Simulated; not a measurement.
# Nd2ScCl2: a trial structure relaxed

Aim: relax a trial structure of Nd2ScCl2 and see where it ends.

Computed with an electronic-structure code (DFT PBE, scalar-relativistic, plane waves, PAW; 4f electrons in the core of a trivalent norm-conserving potential, unless a step's input says otherwise).

## 1. The system as given

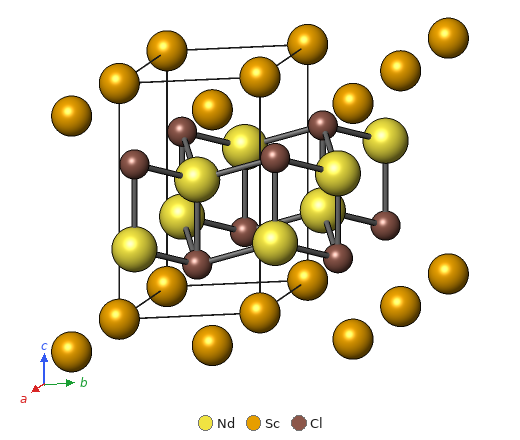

Start, viewed slightly off an axis; neodymium yellow, scandium amber, chlorine brown. 2×2×1 cells are drawn. Atoms on the faces are drawn again on the opposite ones.

Structure file:

```cif
data_structure
_symmetry_space_group_name_H-M 'P 1'
_symmetry_Int_Tables_number 1
_cell_length_a 4.6094
_cell_length_b 4.6094
_cell_length_c 7.8258
_cell_angle_alpha 90.000
_cell_angle_beta 90.000
_cell_angle_gamma 120.000
_cell_volume 143.99
loop_
_atom_site_label
_atom_site_type_symbol
_atom_site_fract_x
_atom_site_fract_y
_atom_site_fract_z
_atom_site_occupancy
Nd1 Nd 0.33333 0.66667 0.62000 1
Nd2 Nd 0.66667 0.33333 0.38000 1
Sc1 Sc 0.00000 0.00000 0.00000 1
Cl1 Cl 0.33333 0.66667 0.26000 1
Cl2 Cl 0.66667 0.33333 0.74000 1
```

A structure generator made this guess: species swapped into a database cell of EuMn2P2 (P-3m1, No. 164), with Sc on the Eu sites, Nd on the Mn sites and Cl on the P sites. Its size is a rough estimate.

## 2. The guess as it stands, on a coarse mesh

input.yaml

```yaml
crystal:
  lattice:
    - [4.60937402, 0.0, 0.0]
    - [-2.30468701, 3.991835, 0.0]
    - [0.0, 0.0, 7.82581383]
  atoms:
    - { symbol: Nd, position: [0.33333333, 0.66666667, 0.62] }
    - { symbol: Nd, position: [0.66666667, 0.33333333, 0.38] }
    - { symbol: Sc, position: [0.0, 0.0, 0.0] }
    - { symbol: Cl, position: [0.33333333, 0.66666667, 0.25999999] }
    - { symbol: Cl, position: [0.66666667, 0.33333333, 0.74000001] }
basis:
  ecutwfc: 660
kpoints:
  mp_grid: { grid: [6, 6, 2] }
hamiltonian:
  xc: pbe
  pseudopotentials:
    kind: paw
    paw: { Nd: "pseudopotentials/pbe/nc/lanthanide_3plus/Nd.nc.paw" }
scf:
  occupations: { method: gaussian, width: 0.1 }
  lower_state_search: "off"
output:
  forces: true
  stress: true
  eigenvalues: true
```

Started as:

```sh
dft run input.yaml --threads 1 --pin off --max-ram 2560MiB --backend cpu --events-out ev --progress --plain --runs-dir out
```

The program printed, shortened:

```text
[...]
SCF converged after 10 iterations
Free energy (F): -6376.719332 eV
[...]
E sigma→0 (E₀):  -6376.703107 eV
Entropy (-TS):   -0.032451 eV (-6.490 meV/atom)
Fermi energy:    9.077047 eV
[...]
--- Forces (eV/Å), atoms counted from 1 ---
  atom   1  Nd     0.00000000    -0.00000000     2.15983077
  atom   2  Nd     0.00000000     0.00000000    -2.15983077
  atom   3  Sc    -0.00000000     0.00000000     0.00000000
  atom   4  Cl     0.00000000    -0.00000000    -0.05708215
  atom   5  Cl     0.00000000     0.00000000     0.05708215
[...]
--- Stress (GPa, compression-positive) ---
        0.659528       0.000000      -0.000000
        0.000000       0.659528      -0.000000
        0.000000      -0.000000       0.588861
  P = ⅓ Tr σ = 0.6360 GPa (6.360 kbar)
--- Band table (eV; the first three rows and the last of 14) ---
[...]
```

Wall time 14 s (1 thread of Arm Neoverse N1, shared host); peak memory 0.46 GiB.

From the probe: pressure 0.6 GPa, largest force 2.16 eV/Å, gap on this mesh none (metal). A cheap, loose relaxation comes first.

## 3. Rough relaxation on the coarse mesh

input.yaml, as its differences from that of step 2:

```diff
@@ -27 +27,6 @@
   eigenvalues: true
+relax:
+  adjacent_minimum: "off"
+  f_tol: 0.04
+  max_steps: 70
+  cell: { stress_tol: 0.4 }
```

Started as:

```sh
dft run input.yaml --threads 1 --pin off --max-ram 2560MiB --backend cpu --events-out ev --progress --plain --runs-dir out
```

The program printed:

```text
Warning: RAYON_NUM_THREADS=1 ignored (pool sized by the plan → 1); use --threads N
Nd: read from a norm-conserving record beside PAW files; such a site has no one-centre terms, and under a hybrid no exact exchange with its core (scaled_semilocal), whatever hamiltonian.pseudopotentials.frozen_core_exchange says
Engine: dft, aarch64-unknown-linux-gnu
Pseudopotentials: kind: paw
Pseudopotential: Nd, nc, valence charge 11, recommended cutoff 653.07327 eV (normal), <dir>
Pseudopotential: Sc, paw, valence charge 11, recommended cutoff 420 eV (normal), Sc.paw
Pseudopotential: Cl, paw, valence charge 7, recommended cutoff 420 eV (normal), Cl.paw
Functional definition: PBE
  parameter kappa = 0.804
  parameter beta = 0.06672455060314922
  exchange = pbe_x(kappa = kappa, mu = beta*pi^2/3)
  correlation = pbe_c(beta = beta)
Crystal: 5 atoms, lattice volume = 143.994 Å³
Basis set: ecut = 660 eV, 5553 PW (Γ), exchange–correlation on 80×80×144 points (8 copies of the dense FFT grid, shifted against one another)
Bands: 29, of which v1, the nominal top of the filled ones, is band 24 counted from 1 (23 counted from 0)
Symmetry: 12 space group operations
Space group: P-3m1 (ITA 164), of the structure as read, at distance tolerance 5.2e-5 Å
k-points: 14 of 72
Non-local potential: Nd, projectors of the file, l = 0: 2, l = 1: 2, l = 2: 2, l = 3: 1
Non-local potential: Sc, projectors of the file, l = 0: 3, l = 1: 2, l = 2: 3, l = 3: 1
Non-local potential: Cl, projectors of the file, l = 0: 2, l = 1: 2, l = 2: 2
PAW form: soft (Blöchl's): semilocal exchange-correlation on the pseudo side does not see the compensation charge
PAW one-centre angular grid: Sc, 590 points (default); XC on 64 Gauss nodes
PAW one-centre angular grid: Cl, 110 points (default); XC on 64 Gauss nodes
Initial density: superposition of atomic densities (chi_scale 0.1, normalization cell, long waves kept (reshape's long-wave potential 0.11 eV rms))
Initial wavefunctions: pseudopotential atomic-orbital guess
Functional: x = pbe(κ = 0.804, μ = 0.2195149727645171), c = pbe(β = 0.06672455060314922)
SCF iter   1: F=—  HF=-6386.202425 eV  |F-HF|=—  |Δ(HF+E_count)|=         —  Δρ=9.46e-2  dr2=6.05e1  ethr=3.10e-3  ⟨swp⟩=5.3  Hψ=1697  notcnv=0
preconditioner: auto → Kerker (q_TF=auto, 2.264 Å⁻¹)  [metal: Δε(μ)=0.083 eV  Ē_g=4.046 eV  σ=0.100 eV  W_gap=0.39  n_scr=34 (ndim 8)  ℏωp=13.5 eV  f_vac=0.000  D(μ)=4.27/eV (n_scr^D=34)]
SCF iter   2: F=—  HF=-6378.500399 eV  |F-HF|=—  |Δ(HF+E_count)|=    7.70e0  Δρ=4.83e-2  dr2=7.85e0  ethr=3.10e-3  ⟨swp⟩=4.0  Hψ=1033  notcnv=0  defer=2
SCF iter   3: F=—  HF=-6377.339304 eV  |F-HF|=—  |Δ(HF+E_count)|=    1.16e0  Δρ=4.05e-2  dr2=4.64e0  ethr=3.10e-3  ⟨swp⟩=3.0  Hψ=746  notcnv=0  defer=1
SCF iter   4: F=—  HF=-6376.823420 eV  |F-HF|=—  |Δ(HF+E_count)|=   5.16e-1  Δρ=1.12e-2  dr2=7.41e-1  ethr=3.10e-3  ⟨swp⟩=3.4  Hψ=620  notcnv=0  defer=1
SCF iter   5: F=—  HF=-6376.726654 eV  |F-HF|=—  |Δ(HF+E_count)|=   9.68e-2  Δρ=4.48e-3  dr2=1.15e-1  ethr=1.58e-3  ⟨swp⟩=2.6  Hψ=613  notcnv=0
SCF iter   6: F=—  HF=-6376.718584 eV  |F-HF|=—  |Δ(HF+E_count)|=   8.07e-3  Δρ=8.63e-4  dr2=1.85e-3  ethr=2.44e-4  ⟨swp⟩=2.2  Hψ=617  notcnv=0
SCF iter   7: F=—  HF=-6376.719208 eV  |F-HF|=—  |Δ(HF+E_count)|=   6.24e-4  Δρ=1.84e-4  dr2=6.96e-5  ethr=3.94e-6  ⟨swp⟩=2.5  Hψ=637  notcnv=0
SCF iter   8: F=—  HF=-6376.719331 eV  |F-HF|=—  |Δ(HF+E_count)|=   1.23e-4  Δρ=4.55e-5  dr2=7.93e-6  ethr=1.48e-7  ⟨swp⟩=2.5  Hψ=705  notcnv=0
SCF iter   9: F=—  HF=-6376.719332 eV  |F-HF|=—  |Δ(HF+E_count)|=   8.10e-7  Δρ=1.25e-5  dr2=3.50e-7  ethr=1.69e-8  ⟨swp⟩=2.6  Hψ=699  notcnv=0
SCF iter  10: F=-6376.719332 eV  HF=-6376.719332 eV  |F-HF|=1.20e-8  |Δ(HF+E_count)|=   4.04e-8  Δρ=3.62e-6  dr2=3.99e-8  ethr=2.13e-10  ⟨swp⟩=9.6  Hψ=2305  notcnv=0
SCF 1 converged in 10 iterations: F = -6376.719332 eV  dr2 = 3.99e-8
relax step   1: F+E_penalty+E_count = -6376.71933203 eV  Δ(F+E_penalty+E_count) = +0.000e0 eV  max|allowed force component| = 2.160e0 eV/Å  Δτ_max = 0.0000 Å  P = +0.636 GPa  Ω = 143.994 Å³  (10 SCF iters, dr2 threshold 1.00e-7 eV, accepted)
Crystal: 5 atoms, lattice volume = 145.134 Å³
Basis set: ecut = 660 eV, 5625 PW (Γ), exchange–correlation on 80×80×144 points (8 copies of the dense FFT grid, shifted against one another)
Initial density: handed on by an earlier stage of this run
Initial wavefunctions: those handed on with the density
SCF iter   1: F=—  HF=-6378.103319 eV  |F-HF|=—  |Δ(HF+E_count)|=         —  Δρ=3.69e-2  dr2=1.33e1  ethr=3.10e-3  ⟨swp⟩=7.9  Hψ=1703  notcnv=0
preconditioner: auto → Kerker (q_TF=auto, 2.261 Å⁻¹)  [metal: Δε(μ)=0.009 eV  Ē_g=4.751 eV  σ=0.100 eV  W_gap=0.05  n_scr=34 (ndim 8)  ℏωp=13.4 eV  f_vac=0.000  D(μ)=11.65/eV (n_scr^D=134)]
SCF iter   2: F=—  HF=-6377.436970 eV  |F-HF|=—  |Δ(HF+E_count)|=   6.66e-1  Δρ=1.30e-2  dr2=2.10e0  ethr=3.10e-3  ⟨swp⟩=2.8  Hψ=590  notcnv=0  defer=6
SCF iter   3: F=—  HF=-6377.281016 eV  |F-HF|=—  |Δ(HF+E_count)|=   1.56e-1  Δρ=3.71e-3  dr2=5.73e-2  ethr=3.10e-3  ⟨swp⟩=2.3  Hψ=466  notcnv=0  defer=6
SCF iter   4: F=—  HF=-6377.276925 eV  |F-HF|=—  |Δ(HF+E_count)|=   4.09e-3  Δρ=1.03e-3  dr2=2.49e-3  ethr=1.22e-4  ⟨swp⟩=2.4  Hψ=696  notcnv=0  defer=5
SCF iter   5: F=—  HF=-6377.276948 eV  |F-HF|=—  |Δ(HF+E_count)|=   2.31e-5  Δρ=2.49e-4  dr2=2.25e-4  ethr=5.29e-6  ⟨swp⟩=2.4  Hψ=672  notcnv=0  defer=4
SCF iter   6: F=—  HF=-6377.277031 eV  |F-HF|=—  |Δ(HF+E_count)|=   8.31e-5  Δρ=6.82e-5  dr2=1.22e-5  ethr=4.78e-7  ⟨swp⟩=2.2  Hψ=637  notcnv=0  defer=4
SCF iter   7: F=—  HF=-6377.277031 eV  |F-HF|=—  |Δ(HF+E_count)|=   1.08e-7  Δρ=1.84e-5  dr2=8.25e-7  ethr=2.60e-8  ⟨swp⟩=2.3  Hψ=628  notcnv=0  defer=4
SCF iter   8: F=-6377.277031 eV  HF=-6377.277031 eV  |F-HF|=4.47e-8  |Δ(HF+E_count)|=   4.18e-8  Δρ=6.00e-6  dr2=1.00e-7  ethr=1.06e-9  ⟨swp⟩=10.5  Hψ=2157  notcnv=0
SCF 2 converged in 8 iterations: F = -6377.277031 eV  dr2 = 1.00e-7
relax step   2: F+E_penalty+E_count = -6377.27703066 eV  Δ(F+E_penalty+E_count) = -5.577e-1 eV  max|allowed force component| = 7.460e-1 eV/Å  Δτ_max = 0.1977 Å  P = -0.338 GPa  Ω = 145.134 Å³  energy of the carried Pulay correction = -1.589e-5 eV  (8 SCF iters, dr2 threshold 5.00e-7 eV, accepted)
Crystal: 5 atoms, lattice volume = 145.344 Å³
Basis set: ecut = 660 eV, 5613 PW (Γ), exchange–correlation on 80×80×144 points (8 copies of the dense FFT grid, shifted against one another)
SCF iter   1: F=—  HF=-6377.991723 eV  |F-HF|=—  |Δ(HF+E_count)|=         —  Δρ=2.65e-2  dr2=6.98e0  ethr=3.10e-3  ⟨swp⟩=8.7  Hψ=2019  notcnv=0
preconditioner: auto → Kerker (q_TF=auto, 2.260 Å⁻¹)  [metal: Δε(μ)=0.035 eV  Ē_g=4.819 eV  σ=0.100 eV  W_gap=0.19  n_scr=34 (ndim 8)  ℏωp=13.4 eV  f_vac=0.000  D(μ)=6.52/eV (n_scr^D=54)]
SCF iter   2: F=—  HF=-6377.593709 eV  |F-HF|=—  |Δ(HF+E_count)|=   3.98e-1  Δρ=9.78e-3  dr2=1.40e0  ethr=3.10e-3  ⟨swp⟩=2.5  Hψ=569  notcnv=0  defer=6
SCF iter   3: F=—  HF=-6377.473651 eV  |F-HF|=—  |Δ(HF+E_count)|=   1.20e-1  Δρ=2.71e-3  dr2=3.44e-2  ethr=2.98e-3  ⟨swp⟩=2.3  Hψ=541  notcnv=0  defer=6
SCF iter   4: F=—  HF=-6377.475168 eV  |F-HF|=—  |Δ(HF+E_count)|=   1.52e-3  Δρ=8.71e-4  dr2=2.04e-3  ethr=7.31e-5  ⟨swp⟩=2.4  Hψ=681  notcnv=0  defer=6
SCF iter   5: F=—  HF=-6377.475192 eV  |F-HF|=—  |Δ(HF+E_count)|=   2.43e-5  Δρ=2.51e-4  dr2=4.77e-4  ethr=4.33e-6  ⟨swp⟩=2.7  Hψ=682  notcnv=0  defer=6
SCF iter   6: F=—  HF=-6377.475232 eV  |F-HF|=—  |Δ(HF+E_count)|=   3.93e-5  Δρ=7.85e-5  dr2=4.45e-5  ethr=1.02e-6  ⟨swp⟩=2.1  Hψ=540  notcnv=0  defer=6
SCF iter   7: F=—  HF=-6377.475228 eV  |F-HF|=—  |Δ(HF+E_count)|=   3.92e-6  Δρ=2.01e-5  dr2=9.41e-7  ethr=9.48e-8  ⟨swp⟩=2.8  Hψ=647  notcnv=0  defer=6
SCF iter   8: F=-6377.475228 eV  HF=-6377.475228 eV  |F-HF|=1.47e-8  |Δ(HF+E_count)|=   2.72e-8  Δρ=5.12e-6  dr2=6.88e-8  ethr=1.06e-9  ⟨swp⟩=10.9  Hψ=2107  notcnv=0
SCF 3 converged in 8 iterations: F = -6377.475228 eV  dr2 = 6.88e-8
relax step   3: F+E_penalty+E_count = -6377.47522774 eV  Δ(F+E_penalty+E_count) = -1.982e-1 eV  max|allowed force component| = 4.175e-1 eV/Å  Δτ_max = 0.1326 Å  P = -0.126 GPa  Ω = 145.344 Å³  energy of the carried Pulay correction = -1.880e-5 eV  (8 SCF iters, dr2 threshold 5.00e-7 eV, accepted)
[... 12 lines left out ...]
relax step   4: F+E_penalty+E_count = -6377.58309452 eV  Δ(F+E_penalty+E_count) = -1.079e-1 eV  max|allowed force component| = 3.700e-1 eV/Å  Δτ_max = 0.1733 Å  P = -0.430 GPa  Ω = 148.987 Å³  energy of the carried Pulay correction = -6.868e-5 eV  (8 SCF iters, dr2 threshold 5.00e-7 eV, accepted)
[... 11 lines left out ...]
relax step   5: F+E_penalty+E_count = -6377.60697869 eV  Δ(F+E_penalty+E_count) = -2.388e-2 eV  max|allowed force component| = 2.078e-1 eV/Å  Δτ_max = 0.0309 Å  P = -0.177 GPa  Ω = 148.472 Å³  energy of the carried Pulay correction = -6.171e-5 eV  (6 SCF iters, dr2 threshold 5.00e-7 eV, accepted)
[... 11 lines left out ...]
relax step   6: F+E_penalty+E_count = -6377.61488809 eV  Δ(F+E_penalty+E_count) = -7.909e-3 eV  max|allowed force component| = 3.027e-2 eV/Å  Δτ_max = 0.0359 Å  P = -0.059 GPa  Ω = 148.417 Å³  energy of the carried Pulay correction = -6.096e-5 eV  (6 SCF iters, dr2 threshold 5.00e-7 eV, accepted)
Basis set: ecut = 660 eV, 5701 PW (Γ), exchange–correlation on 90×90×128 points (8 copies of the dense FFT grid, shifted against one another)
Initial wavefunctions: pseudopotential atomic-orbital guess (no wavefunctions were taken with the density)
iter 1 solved again at ethr=7.43e-7 eV; its pass at ethr=3.10e-3 eV (dr2=3.49e-4 eV) is discarded
SCF iter   1: F=—  HF=-6377.614832 eV  |F-HF|=—  |Δ(HF+E_count)|=         —  Δρ=2.58e-5  dr2=1.94e-7  ethr=7.43e-7  ⟨swp⟩=3.8  Hψ=2990  notcnv=0
eigensolver tolerance schedule: the retry pair's looser diagonalisation over-reported the residual by 1794.34 of it (diagonalisation noise at 0.75 of the residual, at the tolerance the schedule requests for it); recorded, not acted on — ethr = c·dr2/N_el stays at c = 1.0e-1
preconditioner: auto → Kerker (q_TF=auto, 2.252 Å⁻¹)  [metal: Δε(μ)=0.031 eV  Ē_g=5.034 eV  σ=0.100 eV  W_gap=0.17  n_scr=22 (ndim 8)  ℏωp=13.3 eV  f_vac=0.000  D(μ)=7.37/eV (n_scr^D=66)]
SCF iter   2: F=—  HF=-6377.614955 eV  |F-HF|=—  |Δ(HF+E_count)|=   1.23e-4  Δρ=1.37e-5  dr2=9.66e-8  ethr=4.14e-10  ⟨swp⟩=3.2  Hψ=944  notcnv=0
SCF iter   3: F=—  HF=-6377.614956 eV  |F-HF|=—  |Δ(HF+E_count)|=   7.83e-7  Δρ=2.91e-6  dr2=2.34e-8  ethr=2.06e-10  ⟨swp⟩=2.9  Hψ=718  notcnv=0
SCF iter   4: F=—  HF=-6377.614956 eV  |F-HF|=—  |Δ(HF+E_count)|=   3.28e-9  Δρ=1.82e-6  dr2=4.65e-9  ethr=4.99e-11  ⟨swp⟩=1.7  Hψ=420  notcnv=0
iter 5 did not close the SCF: its close was put off for the readings that it lacked (scf_convergence_deferred on its scf_iter line)
SCF iter   5: F=-6377.614956 eV  HF=-6377.614956 eV  |F-HF|=5.00e-11  |Δ(HF+E_count)|=   9.47e-9  Δρ=2.35e-7  dr2=1.07e-10  ethr=9.90e-12  ⟨swp⟩=2.4  Hψ=609  notcnv=0
SCF iter   6: F=-6377.614956 eV  HF=-6377.614956 eV  |F-HF|=1.82e-12  |Δ(HF+E_count)|=  1.82e-11  Δρ=4.46e-8  dr2=5.14e-12  ethr=1.00e-12  ⟨swp⟩=2.9  Hψ=1368  notcnv=0
SCF 7 converged in 6 iterations: F = -6377.614956 eV  dr2 = 5.14e-12
relax step   7: F+E_penalty+E_count = -6377.61495559 eV  Δ(F+E_penalty+E_count) = -6.750e-5 eV  max|allowed force component| = 3.054e-2 eV/Å  Δτ_max = 0.0000 Å  P = -0.057 GPa  Ω = 148.417 Å³  stress off target by 1.47e-1 GPa  SCF on the basis re-selected at this cell (its energy is not comparable with the rows above)  (6 SCF iters)
basis re-selected at this cell: Δ(F+E_penalty+E_count) = -6.750e-5 eV, ΔP = +0.002 GPa vs the last step (what re-selecting the basis moved, of the pressure what is left beyond the Pulay correction that the steps carried, after the strain that the cell walked since its last selection, with what the two solves' SCF thresholds leave and, on support functions, any second-order correction that the steps lacked; it is no measure of the basis error at this ecutwfc). The dense FFT grid was sized anew with the basis: this SCF ran on 45×45×64 points, the steps before it on 40×40×72, so part of this shift can come from that change (see relax.cell in the input reference). This SCF's stress stands 1.47e-1 GPa from its target on what of the cell is left free (relax.cell.stress_tol is 4.00e-1 GPa) and its largest allowed force component is 3.05e-2 eV/Å (relax.f_tol is 4.00e-2 eV/Å): within both
SCF converged after 6 iterations
Free energy (F): -6377.614956 eV
Harris-Foulkes:  -6377.614956 eV  (|F-HF|=1.82e-12)
Internal energy: -6377.578106 eV  (E = F + TS)
E sigma→0 (E₀):  -6377.596531 eV
Entropy (-TS):   -0.036849 eV (-7.370 meV/atom)
Fermi energy:    8.760933 eV
--- Per-component energies (eV) ---
  E_band       = -403.505419
  E_kinetic    = 1064.493138
  E_local      = -2442.730011  (includes V_loc(G=0)·N_el)
  E_nonlocal   = 246.259092
  E_hartree    = 785.048423
  E_xc         = -826.358026
  E_vxc        = -731.533165  (∫ρ·V_xc dr)
  E_paw        = -2274.213036  (= ΣΔE_a)
  E_vpaw       = -110.091360  (= ΣTr[D̂ρ^β])
  E_aug_tail   = 0.000022  (compensation charges beyond the density's cutoff)
  E_ewald      = -2930.077708
  E_smearing   = -0.036849  (= −TS)
  E_closure    = 0.000000  (closes the sum)
  Σ components = -6377.614956   (vs F -6377.614956, Δ=0.00e0)
--- Forces (eV/Å), atoms counted from 1 ---
  atom   1  Nd     0.00000000    -0.00000000     0.03054120
  atom   2  Nd     0.00000000     0.00000000    -0.03054120
  atom   3  Sc    -0.00000000    -0.00000000     0.00000000
  atom   4  Cl     0.00000000    -0.00000000    -0.01618733
  atom   5  Cl     0.00000000     0.00000000     0.01618733
  max |Σ_I F_I| component: 3.70e-17 eV/Å
--- Stress (GPa, compression-positive) ---
       -0.147164      -0.000000       0.000000
        0.000000      -0.147164      -0.000000
        0.000000      -0.000000       0.124049
  P = ⅓ Tr σ = -0.0568 GPa (-0.568 kbar)
--- Band table (eV; the first three rows and the last of 14) ---
  k-point 0: bands = ["-41.7430", "-29.7719", "-29.7235", "-20.3549", "-20.3549", "-20.3363", "-11.0690", "-11.0284", "-11.0284", "-10.8995", "-10.8861", "-10.8861", "-8.9497", "-8.7517", "2.2733", "2.2733", "2.3551", "2.3551", "2.6706", "2.8040", "6.4941", "8.2266", "8.4106", "8.4106", "9.6439", "9.8317", "9.8317", "10.6295", "10.6295"]
  k-point 1: bands = ["-41.7430", "-29.7719", "-29.7235", "-20.3549", "-20.3549", "-20.3363", "-11.0650", "-11.0272", "-11.0272", "-10.9153", "-10.8874", "-10.8874", "-8.9299", "-8.7482", "2.2394", "2.2394", "2.3781", "2.3831", "2.3831", "2.8195", "7.5431", "8.1173", "8.9147", "8.9989", "8.9989", "9.3344", "9.3344", "9.8425", "9.8425"]
  k-point 2: bands = ["-41.7429", "-29.7680", "-29.7252", "-20.3558", "-20.3552", "-20.3363", "-11.2519", "-11.1879", "-11.0427", "-10.8911", "-10.8878", "-10.7786", "-8.7709", "-8.6282", "2.1918", "2.3219", "2.3943", "2.4732", "2.6721", "2.7669", "6.8436", "8.4183", "8.4453", "8.5429", "9.5501", "9.7011", "9.9674", "10.1757", "10.2764"]
  k-point 13: bands = ["-41.7428", "-29.7427", "-29.7427", "-20.3575", "-20.3575", "-20.3360", "-11.5833", "-11.5833", "-11.1303", "-10.9212", "-10.7642", "-10.7642", "-8.2346", "-8.2346", "2.1711", "2.1711", "2.6346", "2.6346", "2.8070", "2.9317", "7.7795", "7.8672", "8.2201", "8.9899", "8.9899", "9.6778", "9.7571", "9.7571", "10.5726"]
--- Relaxed structure (6 steps of the walk, 6 accepted, 1 SCFs on fresh bases) ---
  F+E_penalty+E_count = -6377.61495559 eV   max|allowed force component| = 3.054e-2 eV/Å   (the final SCF, on the basis selected at the relaxed cell)
  cell:  # Å, volume = 148.4168 Å³
    - [4.787626993740402, 0.0, 0.0]
    - [-2.393813496870201, 4.1462066004233105, -5.280408888368819e-33]
    - [0.0, -1.035200526146085e-32, 7.476733001103377]
  atoms:
    - { symbol: Nd, position: [0.33333333333333337, 0.6666666666666667, 0.6730697133466089] }
    - { symbol: Nd, position: [0.6666666666666667, 0.33333333333333337, 0.3269302866533909] }
    - { symbol: Sc, position: [7.650197972798458e-35, 1.9298692908336555e-35, -1.3300010812882883e-18] }
    - { symbol: Cl, position: [0.33333333333333337, 0.6666666666666667, 0.29317248018400155] }
    - { symbol: Cl, position: [0.6666666666666667, 0.33333333333333337, 0.7068275198159985] }
```

Run time: 99 s. Hardware: 1 thread of Arm Neoverse N1, shared host; peak memory 0.49 GiB.

Relaxation path:

| step | E - E(step 1) (eV/cell) | largest force component (eV/Å) | pressure (GPa) | volume (Å³) |
| --- | --- | --- | --- | --- |
| 1 | 0.0000 | 2.1598 | 0.64 | 143.99 |
| 2 | -0.5577 | 0.7460 | -0.34 | 145.13 |
| 3 | -0.7559 | 0.4175 | -0.13 | 145.34 |
| 4 | -0.8638 | 0.3700 | -0.43 | 148.99 |
| 5 | -0.8876 | 0.2078 | -0.18 | 148.47 |
| 6 | -0.8956 | 0.0303 | -0.06 | 148.42 |
| 7 | -0.8956 | 0.0305 | -0.06 | 148.42 |

Step 1 is the start. Step 7 repeats the geometry before it on a plane-wave basis chosen anew for that cell, so its energy need not be comparable with the rows above.

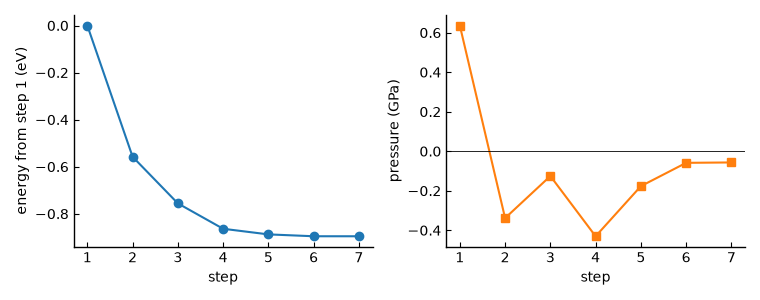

Energy and pressure along the relaxation.

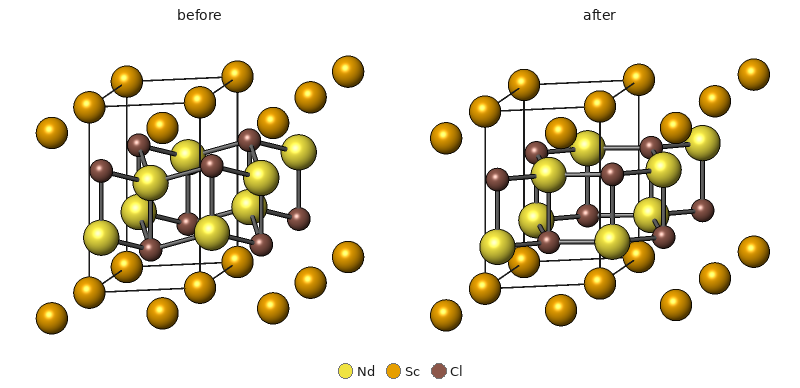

The structure before (left) and after (right) the relaxation, drawn at the same scale.

|  | before | after | change |
| --- | --- | --- | --- |
| a (Å) | 4.609 | 4.788 | +3.9 % |
| b (Å) | 4.609 | 4.788 | +3.9 % |
| c (Å) | 7.826 | 7.477 | -4.5 % |
| volume (Å³/atom) | 28.80 | 29.68 | +3.1 % |
| shortest distance (Å) | 2.817 | 2.776 | -1.5 % |
| space group (0.01 Å) | P-3m1 | P-3m1 | same |

The run keeps the 12 symmetry operations of the start, so it could not have lowered the symmetry.

(Part 1 of 2 ends here.)
